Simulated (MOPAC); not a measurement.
Geometry relaxation of SiNH$_{4}$SF (part 1 of 3)

The run: geometry relaxation of SiNH$_{4}$SF, SMILES N[SiH](F)S. Method and program: PM6-D3, closed shell, dispersion D3 (MOPAC 23.2.5).

The atoms were displaced at random from an optimised geometry.

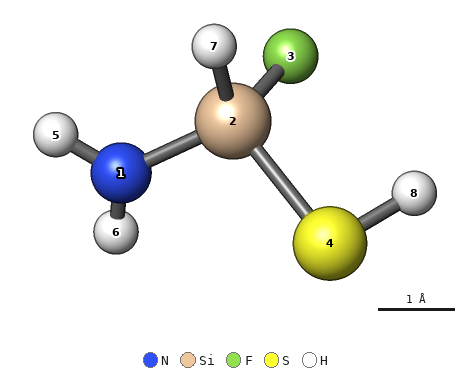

**Figure 1.** The starting structure (ball-and-stick view, seen at a tilt; atoms are numbered from 1 in the order of the input). Bond lengths as drawn: F–Si 1.62 Å, H–N 0.99 to 1.00 Å, H–S 1.34 Å, H–Si 1.47 Å, N–Si 1.69 Å and S–Si 2.12 Å.

Summary:

```json
{"quantity": "outcome", "value": "converged"}
{"quantity": "total energy", "value": "−35.140765 hartree"}
{"quantity": "dispersion energy", "value": "−0.002166 hartree"}
{"quantity": "heat of formation", "value": "−131.14 kcal/mol"}
{"quantity": "basis functions", "value": "30"}
{"quantity": "largest force", "value": "0.000 eV/Å"}
{"quantity": "HOMO", "value": "−9.28 eV"}
{"quantity": "LUMO", "value": "0.17 eV"}
{"quantity": "dipole moment", "value": "2.10 D"}
{"quantity": "hardware", "value": "1 thread of Intel Xeon @ 2.50GHz (Skylake/Cascade Lake), 64 GiB of memory available, shared host"}
{"quantity": "wall time", "value": "0.66 s"}
{"quantity": "peak memory", "value": "0.07 GiB"}
```

Notes:

MOPAC's energies along a path are heats of formation.

Input (input.mop):
```
PM6-D3 DISP BONDS CYCLES=300 GRADIENTS EF GNORM=0.02 AUX(PRECISION=6) THREADS=1
PM6-D3 optimise

N     -0.904959     0.959109     0.405581
Si     0.366052    -0.136224     0.214741
F      1.723997     0.466197    -0.434139
S     -0.330610    -1.639349    -1.110520
H     -0.992527     1.537467     1.219861
H     -1.435351     1.305296    -0.356687
H      0.790077    -0.593251     1.544490
H      0.889680    -1.919429    -1.576135
```

Command:
```bash
mopac input.mop
```

What the program printed:
```
MOPAC v23.2.5
PM6-D3 CALCULATION RESULTS

 *  PM6-D3     - CORRECT DISPERSION USING D3 METHOD
 *  EF         - USE EF ROUTINE FOR MINIMUM SEARCH
 *  THREADS=1  - MULTI-THREADING NOT USED
 *  CYCLES=    - DO A MAXIMUM OF 300 STEPS
 *  GNORM      - EXIT WHEN GRADIENT NORM DROPS BELOW 0.020
 *  AUX        - OUTPUT AUXILIARY INFORMATION
 *  GRADIENTS  - ALL GRADIENTS TO BE PRINTED
 *  DISP       - PRINT DISPERSION AND HYDROGEN BOND ENERGIES
 *  BONDS      - FINAL BOND-ORDER MATRIX TO BE PRINTED
PM6-D3 DISP BONDS CYCLES=300 GRADIENTS EF GNORM=0.02 AUX(PRECISION=6) THREADS=1
 PM6-D3 optimise

   ATOM   CHEMICAL          X               Y               Z
  NUMBER   SYMBOL      (ANGSTROMS)     (ANGSTROMS)     (ANGSTROMS)

     1       N         -0.90495900  *   0.95910900  *   0.40558100  *
     2      Si          0.36605200  *  -0.13622400  *   0.21474100  *
     3       F          1.72399700  *   0.46619700  *  -0.43413900  *
     4       S         -0.33061000  *  -1.63934900  *  -1.11052000  *
     5       H         -0.99252700  *   1.53746700  *   1.21986100  *
     6       H         -1.43535100  *   1.30529600  *  -0.35668700  *
     7       H          0.79007700  *  -0.59325100  *   1.54449000  *
     8       H          0.88968000  *  -1.91942900  *  -1.57613500  *

          CARTESIAN COORDINATES

    NO.       ATOM           X           Y           Z

     1         N         -0.9050      0.9591      0.4056
     2        Si          0.3661     -0.1362      0.2147
     3         F          1.7240      0.4662     -0.4341
     4         S         -0.3306     -1.6393     -1.1105
     5         H         -0.9925      1.5375      1.2199
     6         H         -1.4354      1.3053     -0.3567
     7         H          0.7901     -0.5933      1.5445
     8         H          0.8897     -1.9194     -1.5761

           Empirical Formula: H4 N Si F S  =     8 atoms

      MOLECULAR POINT GROUP   :   C1

      RHF CALCULATION, NO. OF DOUBLY OCCUPIED LEVELS = 13

          Geometry optimization using EF

          DIAGONAL MATRIX USED AS START HESSIAN
```

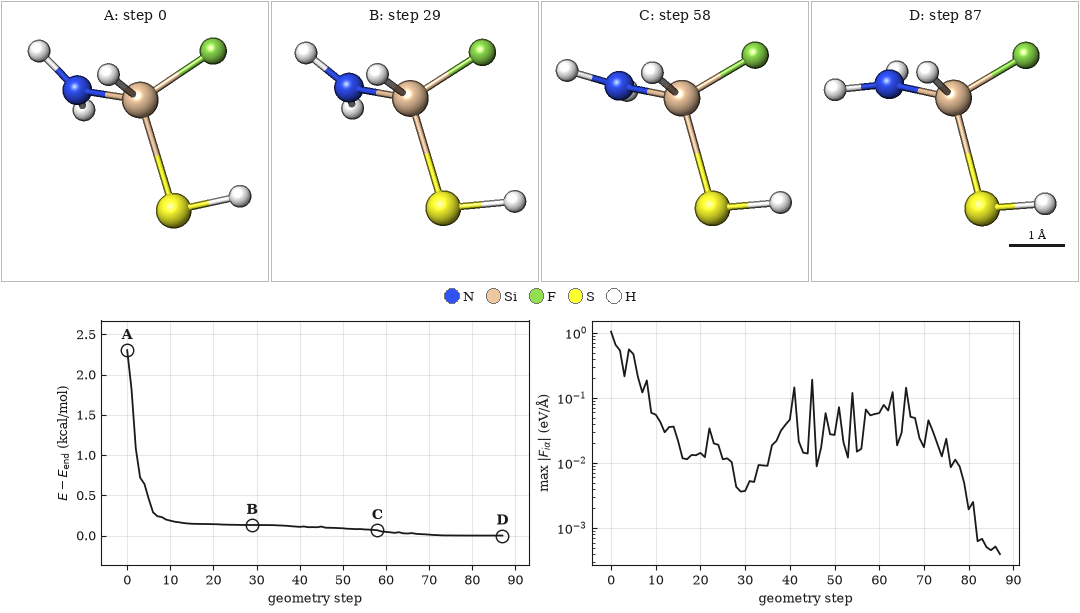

**Figure 2.** Frames of the relaxation (ball-and-stick view, seen at a tilt) above the curves, on which the letters mark them (steps are counted from 0).

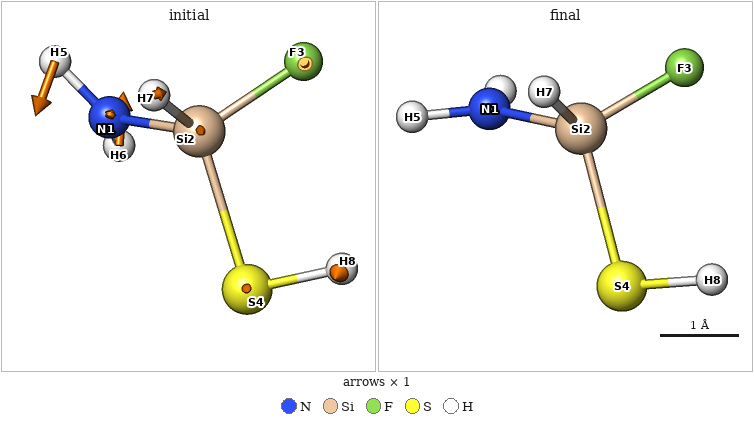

**Figure 3.** Before (left) and after (right) the relaxation, at one scale (ball-and-stick view, seen at a tilt). The orange arrows give the displacements, at true length. After 87 geometry steps the energy has fallen by 2.30 kcal/mol. Largest force component: 1 eV/Å at the start, 0.0004 eV/Å at the end. H5 moves most after the best rigid fit: 0.76 Å. Largest moves by element: H 0.76 Å, F 0.22 Å, N 0.12 Å, Si 0.10 Å, S 0.09 Å. Distances before and after: Si2–F3 1.621 → 1.570 Å, Si2–H7 1.469 → 1.439 Å, Si2–S4 2.122 → 2.095 Å, S4–H8 1.336 → 1.358 Å. Among the angles that change: Si2–S4–H8 93.8° → 100.1°, Si2–N1–H6 122.9° → 127.9°, S4–Si2–H7 116.1° → 111.2°. (Atoms are counted from 1 in the order of the input.)

```
 CYCLE:     1 TIME:   0.020 TIME LEFT:  2.00D  GRAD.:    47.286 HEAT: -128.8409
 CYCLE:     2 TIME:   0.008 TIME LEFT:  2.00D  GRAD.:    40.040 HEAT: -129.3230
 CYCLE:     3 TIME:   0.008 TIME LEFT:  2.00D  GRAD.:    28.290 HEAT: -130.0647
 CYCLE:     4 TIME:   0.012 TIME LEFT:  2.00D  GRAD.:    13.764 HEAT: -130.4248
 CYCLE:     5 TIME:   0.008 TIME LEFT:  2.00D  GRAD.:    22.329 HEAT: -130.5039
 CYCLE:     6 TIME:   0.008 TIME LEFT:  2.00D  GRAD.:    17.360 HEAT: -130.6903
 CYCLE:     7 TIME:   0.004 TIME LEFT:  2.00D  GRAD.:    10.404 HEAT: -130.8560
 CYCLE:     8 TIME:   0.004 TIME LEFT:  2.00D  GRAD.:     6.338 HEAT: -130.9047
 CYCLE:     9 TIME:   0.008 TIME LEFT:  2.00D  GRAD.:     8.218 HEAT: -130.9144
 CYCLE:    10 TIME:   0.008 TIME LEFT:  2.00D  GRAD.:     2.857 HEAT: -130.9457
 CYCLE:    11 TIME:   0.008 TIME LEFT:  2.00D  GRAD.:     2.303 HEAT: -130.9596
 CYCLE:    12 TIME:   0.008 TIME LEFT:  2.00D  GRAD.:     2.488 HEAT: -130.9726
 CYCLE:    13 TIME:   0.008 TIME LEFT:  2.00D  GRAD.:     1.810 HEAT: -130.9797
 CYCLE:    14 TIME:   0.004 TIME LEFT:  2.00D  GRAD.:     1.552 HEAT: -130.9885
 CYCLE:    15 TIME:   0.008 TIME LEFT:  2.00D  GRAD.:     1.567 HEAT: -130.9942
 CYCLE:    16 TIME:   0.008 TIME LEFT:  2.00D  GRAD.:     1.065 HEAT: -130.9982
 CYCLE:    17 TIME:   0.008 TIME LEFT:  2.00D  GRAD.:     0.656 HEAT: -130.9996
 CYCLE:    18 TIME:   0.004 TIME LEFT:  2.00D  GRAD.:     0.592 HEAT: -131.0005
 CYCLE:    19 TIME:   0.008 TIME LEFT:  2.00D  GRAD.:     0.674 HEAT: -131.0012
 CYCLE:    20 TIME:   0.004 TIME LEFT:  2.00D  GRAD.:     0.703 HEAT: -131.0020
 CYCLE:    21 TIME:   0.008 TIME LEFT:  2.00D  GRAD.:     0.748 HEAT: -131.0033
 CYCLE:    22 TIME:   0.008 TIME LEFT:  2.00D  GRAD.:     0.767 HEAT: -131.0046
 CYCLE:    23 TIME:   0.008 TIME LEFT:  2.00D  GRAD.:     1.227 HEAT: -131.0080
 CYCLE:    24 TIME:   0.008 TIME LEFT:  2.00D  GRAD.:     0.835 HEAT: -131.0092
 CYCLE:    25 TIME:   0.008 TIME LEFT:  2.00D  GRAD.:     0.888 HEAT: -131.0105
 CYCLE:    26 TIME:   0.008 TIME LEFT:  2.00D  GRAD.:     0.651 HEAT: -131.0111
 CYCLE:    27 TIME:   0.008 TIME LEFT:  2.00D  GRAD.:     0.475 HEAT: -131.0124
 CYCLE:    28 TIME:   0.004 TIME LEFT:  2.00D  GRAD.:     0.374 HEAT: -131.0130
 CYCLE:    29 TIME:   0.008 TIME LEFT:  2.00D  GRAD.:     0.241 HEAT: -131.0133
 CYCLE:    30 TIME:   0.004 TIME LEFT:  2.00D  GRAD.:     0.163 HEAT: -131.0135
 CYCLE:    31 TIME:   0.008 TIME LEFT:  2.00D  GRAD.:     0.163 HEAT: -131.0136
 CYCLE:    32 TIME:   0.008 TIME LEFT:  2.00D  GRAD.:     0.241 HEAT: -131.0138
 CYCLE:    33 TIME:   0.008 TIME LEFT:  2.00D  GRAD.:     0.254 HEAT: -131.0141
 CYCLE:    34 TIME:   0.004 TIME LEFT:  2.00D  GRAD.:     0.462 HEAT: -131.0149
 CYCLE:    35 TIME:   0.008 TIME LEFT:  2.00D  GRAD.:     0.427 HEAT: -131.0153
 CYCLE:    36 TIME:   0.004 TIME LEFT:  2.00D  GRAD.:     0.531 HEAT: -131.0182
 CYCLE:    37 TIME:   0.004 TIME LEFT:  2.00D  GRAD.:     1.026 HEAT: -131.0206
 CYCLE:    38 TIME:   0.008 TIME LEFT:  2.00D  GRAD.:     1.047 HEAT: -131.0234
 CYCLE:    39 TIME:   0.004 TIME LEFT:  2.00D  GRAD.:     1.513 HEAT: -131.0288
 CYCLE:    40 TIME:   0.008 TIME LEFT:  2.00D  GRAD.:     1.506 HEAT: -131.0326
 CYCLE:    41 TIME:   0.004 TIME LEFT:  2.00D  GRAD.:     2.069 HEAT: -131.0364
 CYCLE:    42 TIME:   0.012 TIME LEFT:  2.00D  GRAD.:     4.736 HEAT: -131.0320
 CYCLE:    43 TIME:   0.008 TIME LEFT:  2.00D  GRAD.:     1.011 HEAT: -131.0410
 CYCLE:    44 TIME:   0.008 TIME LEFT:  2.00D  GRAD.:     0.631 HEAT: -131.0399
 CYCLE:    45 TIME:   0.008 TIME LEFT:  2.00D  GRAD.:     0.611 HEAT: -131.0416
 CYCLE:    46 TIME:   0.004 TIME LEFT:  2.00D  GRAD.:     6.164 HEAT: -131.0329
 CYCLE:    47 TIME:   0.008 TIME LEFT:  2.00D  GRAD.:     0.511 HEAT: -131.0472
 CYCLE:    48 TIME:   0.004 TIME LEFT:  2.00D  GRAD.:     0.757 HEAT: -131.0482
 CYCLE:    49 TIME:   0.004 TIME LEFT:  2.00D  GRAD.:     2.850 HEAT: -131.0495
 CYCLE:    50 TIME:   0.004 TIME LEFT:  2.00D  GRAD.:     1.010 HEAT: -131.0522
 CYCLE:    51 TIME:   0.008 TIME LEFT:  2.00D  GRAD.:     0.913 HEAT: -131.0542
 CYCLE:    52 TIME:   0.004 TIME LEFT:  2.00D  GRAD.:     2.571 HEAT: -131.0600
 CYCLE:    53 TIME:   0.004 TIME LEFT:  2.00D  GRAD.:     1.145 HEAT: -131.0617
 CYCLE:    54 TIME:   0.008 TIME LEFT:  2.00D  GRAD.:     0.619 HEAT: -131.0648
 CYCLE:    55 TIME:   0.004 TIME LEFT:  2.00D  GRAD.:     4.094 HEAT: -131.0636
 CYCLE:    56 TIME:   0.004 TIME LEFT:  2.00D  GRAD.:     0.768 HEAT: -131.0682
 CYCLE:    57 TIME:   0.008 TIME LEFT:  2.00D  GRAD.:     1.009 HEAT: -131.0707
 CYCLE:    58 TIME:   0.008 TIME LEFT:  2.00D  GRAD.:     2.355 HEAT: -131.0746
 CYCLE:    59 TIME:   0.004 TIME LEFT:  2.00D  GRAD.:     2.184 HEAT: -131.0784
 CYCLE:    60 TIME:   0.008 TIME LEFT:  2.00D  GRAD.:     2.143 HEAT: -131.0945
 CYCLE:    61 TIME:   0.008 TIME LEFT:  2.00D  GRAD.:     2.317 HEAT: -131.0992
 CYCLE:    62 TIME:   0.004 TIME LEFT:  2.00D  GRAD.:     2.920 HEAT: -131.1043
 CYCLE:    63 TIME:   0.004 TIME LEFT:  2.00D  GRAD.:     2.423 HEAT: -131.1112
 CYCLE:    64 TIME:   0.004 TIME LEFT:  2.00D  GRAD.:     4.759 HEAT: -131.1031
 CYCLE:    65 TIME:   0.008 TIME LEFT:  2.00D  GRAD.:     0.780 HEAT: -131.1167
 CYCLE:    66 TIME:   0.004 TIME LEFT:  2.00D  GRAD.:     1.171 HEAT: -131.1194
 CYCLE:    67 TIME:   0.008 TIME LEFT:  2.00D  GRAD.:     5.117 HEAT: -131.1138
 CYCLE:    68 TIME:   0.004 TIME LEFT:  2.00D  GRAD.:     1.881 HEAT: -131.1234
 CYCLE:    69 TIME:   0.004 TIME LEFT:  2.00D  GRAD.:     1.733 HEAT: -131.1266
 CYCLE:    70 TIME:   0.008 TIME LEFT:  2.00D  GRAD.:     1.221 HEAT: -131.1293
 CYCLE:    71 TIME:   0.008 TIME LEFT:  2.00D  GRAD.:     0.815 HEAT: -131.1330
 CYCLE:    72 TIME:   0.016 TIME LEFT:  2.00D  GRAD.:     1.740 HEAT: -131.1376
 CYCLE:    73 TIME:   0.008 TIME LEFT:  2.00D  GRAD.:     1.254 HEAT: -131.1394
 CYCLE:    74 TIME:   0.008 TIME LEFT:  2.00D  GRAD.:     0.863 HEAT: -131.1426
 CYCLE:    75 TIME:   0.008 TIME LEFT:  2.00D  GRAD.:     0.556 HEAT: -131.1434
 CYCLE:    76 TIME:   0.004 TIME LEFT:  2.00D  GRAD.:     1.002 HEAT: -131.1432
 CYCLE:    77 TIME:   0.008 TIME LEFT:  2.00D  GRAD.:     0.412 HEAT: -131.1439
 CYCLE:    78 TIME:   0.004 TIME LEFT:  2.00D  GRAD.:     0.400 HEAT: -131.1442
 CYCLE:    79 TIME:   0.008 TIME LEFT:  2.00D  GRAD.:     0.313 HEAT: -131.1445
 CYCLE:    80 TIME:   0.004 TIME LEFT:  2.00D  GRAD.:     0.199 HEAT: -131.1446
 CYCLE:    81 TIME:   0.004 TIME LEFT:  2.00D  GRAD.:     0.081 HEAT: -131.1447
 CYCLE:    82 TIME:   0.004 TIME LEFT:  2.00D  GRAD.:     0.104 HEAT: -131.1447
 CYCLE:    83 TIME:   0.023 TIME LEFT:  2.00D  GRAD.:     0.035 HEAT: -131.1447
 CYCLE:    84 TIME:   0.008 TIME LEFT:  2.00D  GRAD.:     0.030 HEAT: -131.1447
 CYCLE:    85 TIME:   0.008 TIME LEFT:  2.00D  GRAD.:     0.026 HEAT: -131.1447
 CYCLE:    86 TIME:   0.008 TIME LEFT:  2.00D  GRAD.:     0.024 HEAT: -131.1447
 CYCLE:    87 TIME:   0.004 TIME LEFT:  2.00D  GRAD.:     0.028 HEAT: -131.1447
 CYCLE:    88 TIME:   0.008 TIME LEFT:  2.00D  GRAD.:     0.018 HEAT: -131.1447

     GRADIENT =  0.01819 IS LESS THAN CUTOFF =  0.02000

 -------------------------------------------------------------------------------
 PM6-D3 DISP BONDS CYCLES=300 GRADIENTS EF GNORM=0.02 AUX(PRECISION=6) THREADS=1
 PM6-D3 optimise

     GEOMETRY OPTIMISED USING EIGENVECTOR FOLLOWING (EF).
     SCF FIELD WAS ACHIEVED

                              PM6-D3 CALCULATION

          FINAL HEAT OF FORMATION =       -131.14469 KCAL/MOL =    -548.70936 KJ/MOL

          TOTAL ENERGY            =     -22051.16273 KCAL/MOL = ELECTRONIC ENERGY + CORE-CORE REPULSION
          ENERGY OF ATOMS         =      21921.46002 KCAL/MOL
                              SUM =       -129.70272 KCAL/MOL
          DISPERSION ENERGY       =         -1.35904 KCAL/MOL
          H-BOND ENERGY           =         -0.08292 KCAL/MOL
                              SUM =       -131.14469 KCAL/MOL = FINAL HEAT OF FORMATION

          TOTAL ENERGY            =       -956.22892 EV
          ELECTRONIC ENERGY       =      -2355.16999 EV
          CORE-CORE REPULSION     =       1398.94107 EV
          COSMO AREA              =        116.28 SQUARE ANGSTROMS
          COSMO VOLUME            =        105.33 CUBIC ANGSTROMS

          GRADIENT NORM           =          0.01819          =       0.00643 PER ATOM
          IONIZATION POTENTIAL    =          9.279022 EV
          HOMO LUMO ENERGIES (EV) =         -9.279  0.165
          NO. OF FILLED LEVELS    =         13
          MOLECULAR WEIGHT        =         97.1822         POINT GROUP:  C1

          MOLECULAR DIMENSIONS (Angstroms)

            Atom       Atom       Distance
            H     8    H     5     4.74191
            H     6    H     7     3.00029
            S     4    F     3     2.85186

          SCF CALCULATIONS        =         92

          WALL-CLOCK TIME         =      0.617 SECONDS
          COMPUTATION TIME        =      0.499 SECONDS

       FINAL  POINT  AND  DERIVATIVES

   PARAMETER     ATOM    TYPE            VALUE        GRADIENT
      1          1  N    CARTESIAN X    -0.847141     -0.003716  KCAL/ANGSTROM
      2          1  N    CARTESIAN Y     1.032207      0.001650  KCAL/ANGSTROM
      3          1  N    CARTESIAN Z     0.418954     -0.003152  KCAL/ANGSTROM
      4          2 Si    CARTESIAN X     0.374563     -0.004379  KCAL/ANGSTROM
      5          2 Si    CARTESIAN Y    -0.117780     -0.001517  KCAL/ANGSTROM
      6          2 Si    CARTESIAN Z     0.182983      0.000777  KCAL/ANGSTROM
      7          3  F    CARTESIAN X     1.648015     -0.005620  KCAL/ANGSTROM
      8          3  F    CARTESIAN Y     0.487717      0.005164  KCAL/ANGSTROM
      9          3  F    CARTESIAN Z    -0.506938     -0.001434  KCAL/ANGSTROM
     10          4  S    CARTESIAN X    -0.296206      0.002154  KCAL/ANGSTROM
     11          4  S    CARTESIAN Y    -1.653292     -0.004688  KCAL/ANGSTROM
     12          4  S    CARTESIAN Z    -1.074883     -0.000591  KCAL/ANGSTROM
     13          5  H    CARTESIAN X    -1.550909      0.004334  KCAL/ANGSTROM
     14          5  H    CARTESIAN Y     0.938535     -0.000496  KCAL/ANGSTROM
     15          5  H    CARTESIAN Z     1.145864      0.001254  KCAL/ANGSTROM
     16          6  H    CARTESIAN X    -1.026083      0.001805  KCAL/ANGSTROM
     17          6  H    CARTESIAN Y     1.866185     -0.002783  KCAL/ANGSTROM
     18          6  H    CARTESIAN Z    -0.121689      0.006277  KCAL/ANGSTROM
     19          7  H    CARTESIAN X     0.813170     -0.003756  KCAL/ANGSTROM
     20          7  H    CARTESIAN Y    -0.637872     -0.000848  KCAL/ANGSTROM
     21          7  H    CARTESIAN Z     1.451126      0.000400  KCAL/ANGSTROM
     22          8  H    CARTESIAN X     0.891084      0.009178  KCAL/ANGSTROM
     23          8  H    CARTESIAN Y    -2.221421      0.003518  KCAL/ANGSTROM
     24          8  H    CARTESIAN Z    -1.410907     -0.003531  KCAL/ANGSTROM

   ATOM   CHEMICAL          X               Y               Z
  NUMBER   SYMBOL      (ANGSTROMS)     (ANGSTROMS)     (ANGSTROMS)

     1       N         -0.84714102  *   1.03220695  *   0.41895401  *
     2      Si          0.37456279  *  -0.11777965  *   0.18298299  *
     3       F          1.64801549  *   0.48771695  *  -0.50693837  *
     4       S         -0.29620625  *  -1.65329184  *  -1.07488288  *
     5       H         -1.55090907  *   0.93853465  *   1.14586410  *
     6       H         -1.02608264  *   1.86618494  *  -0.12168891  *
     7       H          0.81317041  *  -0.63787225  *   1.45112615  *
     8       H          0.89108359  *  -2.22142093  *  -1.41090674  *

                             CARTESIAN COORDINATES

   1    N       -0.847141023     1.032206948     0.418954010
   2   Si        0.374562787    -0.117779646     0.182982994
   3    F        1.648015487     0.487716953    -0.506938374
   4    S       -0.296206247    -1.653291840    -1.074882881
   5    H       -1.550909075     0.938534647     1.145864095
   6    H       -1.026082636     1.866184937    -0.121688907
   7    H        0.813170409    -0.637872246     1.451126155
   8    H        0.891083594    -2.221420925    -1.410906736

           Empirical Formula: H4 N Si F S  =     8 atoms

      MOLECULAR POINT GROUP   :   C1

                  EIGENVALUES
 -40.64122 -30.90223 -29.65132 -17.94217 -17.19516 -15.65716 -15.55903 -15.14275
 -13.36950 -12.62868 -10.67024  -9.86630  -9.27902   0.16492   0.31457   0.62127
   0.82805   1.24118   1.40990   1.83973   2.12692   2.18392   2.44309   2.47909
   2.91460   3.74720   4.00988   5.01327   5.87442   6.55913

              NET ATOMIC CHARGES AND DIPOLE CONTRIBUTIONS

  ATOM NO.   TYPE          CHARGE      No. of ELECS.   s-Pop       p-Pop       d-Pop
    1          N          -0.551344        5.5513     1.47035     4.08100
    2         Si           0.516066        3.4839     1.02105     1.20344     1.25945
    3          F          -0.291873        7.2919     1.92798     5.36390
    4          S          -0.406409        6.4064     1.90232     4.39773     0.10636
    5          H           0.253192        0.7468     0.74681
    6          H           0.247643        0.7524     0.75236
    7          H           0.026977        0.9730     0.97302
    8          H           0.205747        0.7943     0.79425
 DIPOLE           X         Y         Z       TOTAL
 POINT-CHG.    -0.681     0.601     2.196     2.376
 HYBRID        -0.607     0.614    -1.060     1.368
 SUM           -1.288     1.216     1.135     2.104

          ATOMIC ORBITAL ELECTRON POPULATIONS
```
